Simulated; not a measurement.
# Ionisation potential and electron affinity of SbAs (honeycomb monolayer)

Aim: where the band edges of SbAs (honeycomb monolayer) lie below the vacuum, level by level.

Program: an electronic-structure code. Level of theory: density functionals and G0W0, plane waves, PAW, Coulomb interaction cut off across the vacuum. Results are calculated unless marked as measured.

## Step 1: The structure

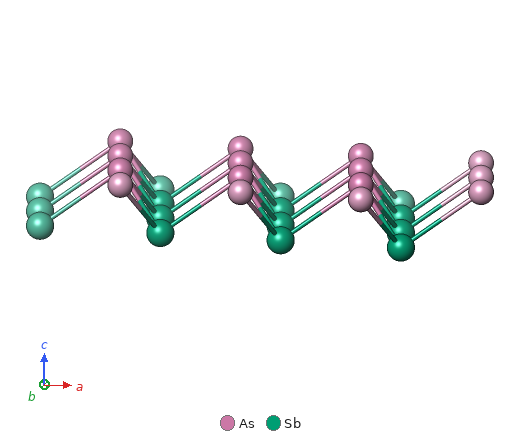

The cell as given, nearly edge on (arsenic pink, antimony teal). 3×3×1 cells are drawn. Some periodic images of atoms are drawn too.

The cell holds 2 atoms: 1 As and 1 Sb. Cell: a = 3.773 Å, b = 3.773 Å, c = 26.200 Å, α = 90.0°, β = 90.0°, γ = 120.0°. Vacuum lies along c.

The structure was relaxed with PBEsol-D3(BJ). The runs that relaxed it are not among those shown. Spin-orbit coupling is left out unless a step names it. The Coulomb interaction is cut off across the vacuum.

## Step 2: PBEsol, 6×6×1 mesh

Levels along a band path, at the cheap level, show where the edges lie and whether the meshes to come will hold them.

This step: DFT, PBEsol, plane waves, PAW; PAW set soft_1.

input.yaml reads:

```yaml
crystal:
  lattice:
    - [3.7728062046, 0.0, 0.0]
    - [-1.8864031023, 3.2673460168, 0.0]
    - [0.0, 0.0, 26.2]
  atoms:
    - { symbol: As, position: [0.3333333333, 0.6666666667, 0.5288420073] }
    - { symbol: Sb, position: [0.6666666667, 0.3333333333, 0.4711579927] }
  periodic: [true, true, false]
kpoints:
  mp_grid: { grid: [6, 6, 1] }
  band_path:
    path:
      - [0, 0, 0]
      - [0.5, 0, 0]
      - [0.3333333333333, 0.3333333333333, 0]
      - [0, 0, 0]
    npoints: 10
hamiltonian:
  xc: pbesol
  pseudopotentials: { kind: paw, paw: { folder: soft_1 }, xc_functional: pbe }
scf:
  occupations: { method: fermi_dirac, width: 0.02 }
  n_extra_bands: 4
output:
  eigenvalues: true
  write_density: true
  write_potential: true
  elf: true
  volumetric_format: npy
```

Command:

```bash
$ dft run input.yaml --threads 8 --pin off --max-ram 17510MiB --backend cpu --events-out ev --progress --plain --runs-dir out
```

Numbers of over 12 decimals in the logs are rounded to 6 here.

Output:

```text
scf.n_extra_bands = 4 over 15 filled bands (N_el = 30.0): the run solves 19 bands
Engine: dft, aarch64-unknown-linux-gnu
Pseudopotentials: kind: paw
Pseudopotential: As, paw, valence charge 15, recommended cutoff 420 eV (normal), soft_1/As.paw
Pseudopotential: Sb, paw, valence charge 15, recommended cutoff 420 eV (normal), soft_1/Sb.paw
Functional definition: PBEsol
  exchange = pbesol_x
  correlation = pbesol_c
Crystal: 2 atoms, lattice volume = 322.969 Å³
Basis set: ecut = 420 eV, 6315 PW (Γ)
Bands: 19, of which v1, the nominal top of the filled ones, is band 15 counted from 1 (14 counted from 0)
Symmetry: 6 space group operations
Space group: P3m1 (ITA 156), of the structure as read, at distance tolerance 6.9e-5 Å
k-points: 7 of 36 (time reversal used)
Non-local potential: As, projectors of the file, l = 0: 2, l = 1: 2, l = 2: 3, l = 3: 1
Non-local potential: Sb, projectors of the file, l = 0: 2, l = 1: 2, l = 2: 2, l = 3: 1
PAW form: soft (Blöchl's): semilocal exchange-correlation on the pseudo side does not see the compensation charge
PAW frozen core: As, regenerated for the run's functional, and the local potential with it (the file was generated under x = pbe(κ = 0.804, μ = 0.219515), c = pbe(β = 0.066725))
PAW frozen core: Sb, regenerated for the run's functional, and the local potential with it (the file was generated under x = pbe(κ = 0.804, μ = 0.219515), c = pbe(β = 0.066725))
PAW one-centre angular grid: As, 590 points (default); XC on 64 Gauss nodes
PAW one-centre angular grid: Sb, 590 points (default); XC on 64 Gauss nodes
Initial density: superposition of atomic densities (neutral atoms: chi_scale 0, normalization atom)
Initial wavefunctions: pseudopotential atomic-orbital guess
Functional: x = pbesol(κ = 0.804, μ = 0.123457), c = pbesol(β = 0.046)
iter 1 solved again at ethr=2.38e-3 eV; its pass at ethr=3.10e-3 eV (dr2=7.15e-1 eV) is discarded
SCF iter   1: F=—  HF=-11221.007795 eV  |F-HF|=—  |Δ(HF+E_count)|=         —  Δρ=1.07e-2  dr2=7.32e-1  ethr=2.38e-3  ⟨swp⟩=1.0  Hψ=1204  notcnv=0
preconditioner: auto → none  [insulator: Δε(μ)=1.550 eV  Ē_g=8.997 eV  σ=0.020 eV  W_gap=1.00  n_scr=14 (ndim 8)  ℏωp=6.5 eV  f_vac=0.772  D(μ)=0.00/eV (n_scr^D=0)  ε∞_Penn≈1.5]
SCF iter   2: F=—  HF=-11221.360717 eV  |F-HF|=—  |Δ(HF+E_count)|=   3.53e-1  Δρ=1.10e-2  dr2=4.37e0  ethr=2.38e-3  ⟨swp⟩=4.9  Hψ=434  notcnv=0  recentre
SCF iter   3: F=—  HF=-11220.934552 eV  |F-HF|=—  |Δ(HF+E_count)|=   4.26e-1  Δρ=7.28e-3  dr2=3.83e-1  ethr=2.38e-3  ⟨swp⟩=4.7  Hψ=415  notcnv=0
SCF iter   4: F=—  HF=-11220.884490 eV  |F-HF|=—  |Δ(HF+E_count)|=   5.01e-2  Δρ=3.98e-3  dr2=4.09e-2  ethr=1.28e-3  ⟨swp⟩=2.9  Hψ=292  notcnv=0
SCF iter   5: F=—  HF=-11220.877439 eV  |F-HF|=—  |Δ(HF+E_count)|=   7.05e-3  Δρ=5.29e-4  dr2=3.08e-3  ethr=1.36e-4  ⟨swp⟩=4.0  Hψ=251  notcnv=0
SCF iter   6: F=—  HF=-11220.877008 eV  |F-HF|=—  |Δ(HF+E_count)|=   4.31e-4  Δρ=2.67e-4  dr2=8.02e-5  ethr=1.03e-5  ⟨swp⟩=3.0  Hψ=223  notcnv=0
SCF iter   7: F=—  HF=-11220.877029 eV  |F-HF|=—  |Δ(HF+E_count)|=   2.08e-5  Δρ=8.39e-5  dr2=1.61e-5  ethr=2.67e-7  ⟨swp⟩=3.6  Hψ=296  notcnv=0
SCF iter   8: F=—  HF=-11220.877028 eV  |F-HF|=—  |Δ(HF+E_count)|=   3.03e-7  Δρ=8.44e-6  dr2=2.53e-7  ethr=5.37e-8  ⟨swp⟩=2.9  Hψ=178  notcnv=0
SCF iter   9: F=-11220.877028 eV  HF=-11220.877028 eV  |F-HF|=1.51e-10  |Δ(HF+E_count)|=   2.38e-8  Δρ=2.83e-6  dr2=1.83e-8  ethr=3.33e-10  ⟨swp⟩=7.1  Hψ=532  notcnv=0
SCF 1 converged in 9 iterations: F = -11220.877028 eV  dr2 = 1.83e-8
[...]
NSCF: frozen V_eff on 31 k-points
WARN: The output density's exchange-correlation potential varies sharply where the density is thin. Do not read a vacuum level from v_tot or v_xc, or from such a field of the output density. On a cell that repeats whose density bears no net charge and no dipole along the vacuum's axis use v_es (v_loc + v_h of the components); under efield.dipole_correction with no amplitude use v_es + v_field, which holds any externa [...]
SCF converged after 9 iterations
Free energy (F): -11220.877028 eV
Harris-Foulkes:  -11220.877028 eV  (|F-HF|=1.51e-10)
Internal energy: -11220.877028 eV  (E = F + TS)
E sigma→0 (E₀):  -11220.877028 eV
Fermi energy:    -4.377919 eV
--- Per-component energies (eV) ---
  E_band       = -836.783338
  E_kinetic    = 259.916400
  E_local      = -40075.527268  (includes V_loc(G=0)·N_el)
  E_nonlocal   = -0.242971
  E_hartree    = 19806.475166
  E_xc         = -167.331356
  E_vxc        = -163.262102  (∫ρ·V_xc dr)
  E_paw        = -6438.876386  (= ΣΔE_a)
  E_vpaw       = -470.618311  (= ΣTr[D̂ρ^β])
  E_aug_tail   = 0.000128  (compensation charges beyond the density's cutoff)
  E_ewald      = 15393.410973
  E_core_change = 1.298285  (= ΣΔE_core)
  E_smearing   = -0.000000  (= −TS)
  E_closure    = -0.000000  (closes the sum)
  Σ components = -11220.877028   (vs F -11220.877028, Δ=0.00e0)
--- Band table (eV; the first three rows and the last of 7) ---
  k-point 0: bands = [... 11 lower, -11.9793, -5.8651, -5.0194, -5.0194, -3.1340, -1.6431, -1.6431, -0.5611]
  k-point 1: bands = [... 11 lower, -11.9245, -7.1296, -5.7082, -5.6467, -2.9450, -1.2705 (-1.2705°), -1.1164, -0.1030]
  k-point 2: bands = [... 11 lower, -12.4317, -8.6232, -6.4888, -5.9566, -3.7144, -1.6315, -0.8599, 0.7355]
  k-point 6: bands = [... 11 lower, -13.6806, -9.2544, -7.2872, -6.8944, -3.5632, -1.3737, -0.6066, 2.2750]
  ° read free of the cell's end (the report's vacuum.weakly_bound_levels)
```

Wall time 2.1 s (8 threads of Arm Neoverse V1, shared host); peak memory 0.63 GiB.

In the SCF lines HF is the Harris–Foulkes energy and dr2 the Hartree energy of the density residual, in eV; the loop may stop once dr2 is under the threshold and the program's other checks hold. Hψ counts applications of the Hamiltonian.

Numbers from this step:

```
filled bands                    : 15
gap                             : 1.305 eV
valence top at                  : Γ
conduction bottom at            : k = (0.000, 0.333, 0.000)
least direct gap                : 1.885 eV
cell height                     : 26.2 Å
thickness between outer atoms   : 1.511 Å
ionisation potential (top face) : 5.179 eV
electron affinity (top face)    : 3.874 eV
```

The gap is indirect, with the least direct gap 0.58 eV higher.

Table of planar mean of the electrostatic potential energy by height above the sheet's middle:

```tsv
height above the sheet's middle (Å)	planar mean of the electrostatic potential energy (eV)
-7	-0.160
-6	-0.160
-5	-0.160
-4	-0.170
-3	-0.304
-2	-2.16
-1	-13.2
0	-11.4
1	-6.04
2	-1.05
3	0.0839
4	0.155
5	0.159
6	0.160
7	0.160
```

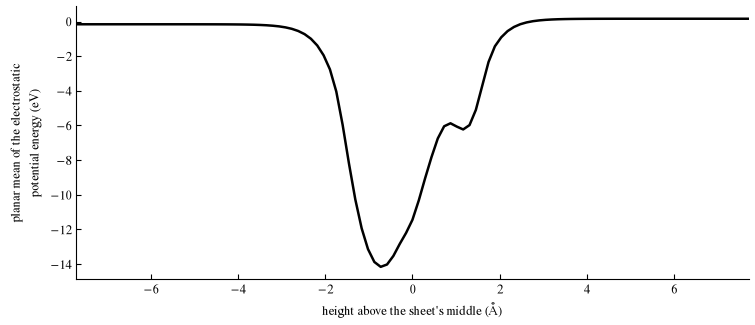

Planar mean of the electrostatic potential energy against height above the sheet's middle.

## Step 3: HSE06, 6×6×1 mesh

The screened hybrid is the usual rung above semilocal functionals: a quarter of exact exchange, cut off beyond a few ångström.

This step: DFT, HSE06, plane waves, PAW; PAW set soft_1.

input.yaml, the sections that differ from step 2:

```yaml
kpoints:
  mp_grid: { grid: [6, 6, 1] }
  band_path:
    path:
      - [0.0, 0.0, 0.0]
      - [0.5, 0.0, 0.0]
      - [0.3333333333, 0.3333333333, 0.0]
      - [0.0, 0.3333333333, 0.0]
    npoints: 1
hamiltonian:
  xc: hse06
  pseudopotentials: { kind: paw, paw: { folder: soft_1 } }
scf:
  occupations: { method: fixed }
  n_extra_bands: 4
# crystal, output: as in step 2
```

Output:

```text
[...]
davidson cushion auto → on  (no smearing: the cushion is to keep the highest requested band from converging to the state above it; pin scf.eigensolver.cushion to override)
Crystal: 2 atoms, lattice volume = 322.969 Å³
Basis set: ecut = 420 eV, 6315 PW (Γ)
Bands: 19, of which v1, the nominal top of the filled ones, is band 15 counted from 1 (14 counted from 0)
[... 1 set-up line left out ...]
[...]
k-points: 7 of 36 (time reversal used)
[...]
SCF iter   6: F=-11340.579255 eV  HF=-11340.579358 eV  |F-HF|=1.03e-4  |Δ(HF+E_count)|=   7.31e-4  Δρ=2.97e-4  dr2=1.63e-4  ethr=1.25e-5  ⟨swp⟩=3.1  Hψ=315  notcnv=0
SCF 1 stopped early in 6 iterations: F = -11340.579255 eV  dr2 = 1.63e-4
[...]
NSCF: frozen V_eff on 4 k-points
[...]
hybrid SCF converged: 2 outer / 10 inner (+6 warm-up), last move |dexx| = 6.79e-7 eV, tail = 1.74e-7 eV
Stability not checked: this state was not tested for a lower state beside it, because the functional holds exact exchange (a hybrid, or Hartree-Fock), whose exchange loop this test does not read (fock_operator; see scf.lower_state_search)
Free energy (F): -11345.971500 eV
Frozen-core exchange: fock
[...]
Internal energy: -11345.971500 eV  (E = F + TS)
E sigma→0 (E₀):  -11345.971500 eV
Fermi energy:    -5.376335 eV
[...]
--- Band table (eV; the first three rows and the last of 7) ---
  k-point 0: bands = [... 11 lower, -12.9452, -6.2870, -5.3763, -5.3763, -2.7096, -1.2551, -1.2551, -0.5269]
  k-point 1: bands = [... 11 lower, -12.8650, -7.6266, -6.1222, -6.0546, -2.6222, -0.8944, -0.6720, 0.0072]
  k-point 2: bands = [... 11 lower, -13.4055, -9.3110, -6.9844, -6.3786, -3.4747, -1.2559, -0.3890, 0.8339]
  k-point 6: bands = [... 11 lower, -14.7952, -9.9850, -7.8505, -7.4138, -3.3298, -0.9665, -0.1499, 2.5626]
  the weakly bound empty levels are not read free of the cell's end (exact_exchange)
```

The job ended after 38 s (8 threads; peak memory 4.1 GiB; 4.4 min of CPU time).

Numbers from this step:

- gap: 1.902 eV
- valence top at: Γ
- conduction bottom at: k = (0.000, 0.333, 0.000)
- least direct gap: 2.667 eV
- cell height: 26.2 Å
- thickness between outer atoms: 1.511 Å
- ionisation potential (top face): 5.551 eV
- electron affinity (top face): 3.649 eV
- exact-exchange fraction: 0.25

The gap stands +0.60 eV against PBEsol.

## Step 4: G0W0@PBEsol, 207 bands, 6×6×1 mesh

Now the one-shot GW correction: screening in the RPA, then the self-energy of the levels asked for. This step takes PAW set soft_1 files.

This step: G0W0 on PBEsol, plane waves, PAW; PAW set soft_1.

input.yaml reads:

```yaml
crystal:
  lattice:
    - [3.7728062046, 0.0, 0.0]
    - [-1.8864031023, 3.2673460168, 0.0]
    - [0.0, 0.0, 26.2]
  atoms:
    - { symbol: As, position: [0.3333333333, 0.6666666667, 0.5288420073] }
    - { symbol: Sb, position: [0.6666666667, 0.3333333333, 0.4711579927] }
  periodic: [true, true, false]
kpoints:
  mp_grid: { grid: [6, 6, 1] }
hamiltonian:
  xc: pbesol
  pseudopotentials: { kind: paw, paw: { folder: soft_1 }, xc_functional: pbe }
scf:
  occupations: { method: fixed }
gw:
  n_empty_bands: 192
  ecut_chi: 41
  qp_bands: [v2, c2]
  qp_kpoints: band_edges
  screening: { model: contour_deformation }
```

Output:

```text
[...]
Crystal: 2 atoms, lattice volume = 322.969 Å³
Basis set: ecut = 420 eV, 6315 PW (Γ)
Bands: 19, of which v1, the nominal top of the filled ones, is band 15 counted from 1 (14 counted from 0)
[... 1 set-up line left out ...]
[...]
k-points: 7 of 36 (time reversal used)
[...]
1    17     -1.2705    -7.8798    -3.4160   -12.0164  0.7220    -0.5401    -0.5499  root
[...]
6    14     -7.2872   -15.2133     2.0769   -12.9188  0.6729    -7.5085    -7.5047  root
     6    15     -6.8944   -14.9781     1.8341   -12.8769  0.6959    -7.1649    -7.1615  root
     6    16     -3.5632    -7.4038    -2.9338   -10.9033  0.7340    -2.9863    -2.9976  root
     6    17     -1.3737    -7.3216    -3.6632   -11.6176  0.6869    -0.7526    -0.7408  root
[key lines of the parts left out:]
SCF converged after 9 iterations
Free energy (F): -11220.877028 eV
Fermi energy:    -5.019393 eV
```

It took 27 s on 8 threads; peak memory 2.6 GiB.

Numbers from this step:

- bands summed: 207
- plane waves in the screening matrix: 165
- G0W0 gap on the mesh: 1.933 eV
- k of the valence top: 0, 0, 0
- k of the conduction bottom: 0, 0.3333, 0
- starting gap on the mesh: 1.305 eV
- least direct G0W0 gap on the computed points: 2.766 eV

The gap on the mesh goes from 1.30 eV to 1.93 eV, a correction of +0.63 eV. Between the two edge states, bare exchange in place of the xc potential would open the gap by 4.56 eV, and correlation takes back 3.93 eV.

## Step 5: G0W0@PBEsol, 491 bands, 6×6×1 mesh

Another rung: the empty bands reach about as high as the screening cutoff, so the two stay in balance.

input.yaml: that of step 4 with these lines changed.

```diff
@@ -16,5 +16,6 @@
   occupations: { method: fixed }
+  convergence: { dr2_threshold: 1.0e-10 }
 gw:
-  n_empty_bands: 192
-  ecut_chi: 41
+  n_empty_bands: 476
+  ecut_chi: 75.0
   qp_bands: [v2, c2]
```

Output:

```text
[...]
Crystal: 2 atoms, lattice volume = 322.969 Å³
Basis set: ecut = 420 eV, 6315 PW (Γ)
Bands: 19, of which v1, the nominal top of the filled ones, is band 15 counted from 1 (14 counted from 0)
[... 1 set-up line left out ...]
[...]
k-points: 7 of 36 (time reversal used)
[...]
1    17     -1.2706    -7.8800    -3.6487   -12.0166  0.7197    -0.7813    -0.7827  root
[...]
6    14     -7.2873   -15.2134     1.8283   -12.9189  0.6678    -7.7644    -7.7535  root
     6    15     -6.8945   -14.9781     1.5679   -12.8769  0.6938    -7.4431    -7.4278  root
     6    16     -3.5632    -7.4038    -3.0984   -10.9033  0.7332    -3.1570    -3.1621  root
     6    17     -1.3737    -7.3216    -3.8810   -11.6177  0.6866    -0.9500    -0.9586  root
[key lines of the parts left out:]
SCF converged after 11 iterations
Free energy (F): -11220.877028 eV
Fermi energy:    -5.019509 eV
```

It took 2.7 min on 8 threads; peak memory 7.4 GiB; 21 min of CPU time.

Numbers from this step:

```yaml
bands_summed: 491
plane_waves_in_the_screening_matrix: 499
g0w0_gap_on_the_mesh: 2.106 eV
k_of_the_valence_top: 0, 0, 0
k_of_the_conduction_bottom: 0, 0.3333, 0
starting_gap_on_the_mesh: 1.305 eV
least_direct_g0w0_gap_on_the_computed_points: 2.885 eV
```

Against the run with 6×6×1 mesh, 192 empty bands, screening to 41 eV, PAW set soft_1 files, the gap moves by +0.17 eV.

## Step 6: Edges on one scale

Energies in eV below the vacuum level of the top face. Times are wall times on 8 threads of Arm Neoverse V1, shared host, good to a factor of about two.

```tsv
level	mesh	ionisation potential	electron affinity	difference	time
PBEsol	6×6×1	5.18	3.87	1.30	2.1 s
HSE06	6×6×1	5.55	3.65	1.90	38 s
G0W0@PBEsol, 207 bands	6×6×1	5.21	3.28	1.93	27 s
G0W0@PBEsol, 491 bands	6×6×1	5.57	3.46	2.11	2.7 min
```

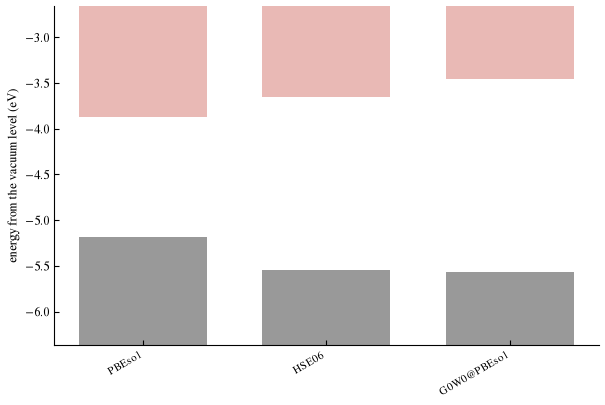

Valence (lower) and conduction (upper) bands against the vacuum level.

## Step 7: What came out

```
PBEsol                                           : IP 5.18 eV, EA 3.87 eV
HSE06                                            : IP 5.55 eV, EA 3.65 eV
G0W0@PBEsol, 491 bands (short of the band limit) : IP 5.57 eV, EA 3.46 eV
estimated G0W0 limit                             : IP 5.83 eV, EA 3.60 eV
known limits                                     : not at the basis limit; coarse mesh for a sheet; no spin-orbit coupling
```

From 207 to 491 bands the ionisation potential grows by +0.36 eV while the gap changes by +0.17 eV. A line in one over the bands estimates limits of 5.83 eV and 3.60 eV. Against PBEsol, G0W0 at that limit moves the valence edge by −0.65 eV and the conduction edge by +0.28 eV. The sheet has a dipole: the vacuum levels of its two faces differ (by 0.32 eV in one of the runs), so the bottom face's values shift. Absolute G0W0 levels, the valence edge above all, usually converge more slowly with bands than the gap, and all values hold for this one mesh. The mesh in the plane is coarse for a sheet; gap and any exciton binding can still move on denser ones. The many-body steps are scalar-relativistic: spin-orbit coupling is not in them.

[Paths, hosts, dates, memory and timing lines, banners, echoed tables and standing remarks are left out of the program output.]

[Logs are printed without paths, hosts, clocks, repeated set-up lines and the standing remarks that a program may print on its own settings, such as how far it seeks lower states.]

[Runs of the session that timed out or met a known fault of the program may be left out.]

[Cells called generated may have been cut or substituted from an entry of the Crystallography Open Database or the Materials Project.]

[Hosts, paths, dates, database ids (printed as entryN), source tags and the programs' standing remarks are cut or masked in the printed files.]
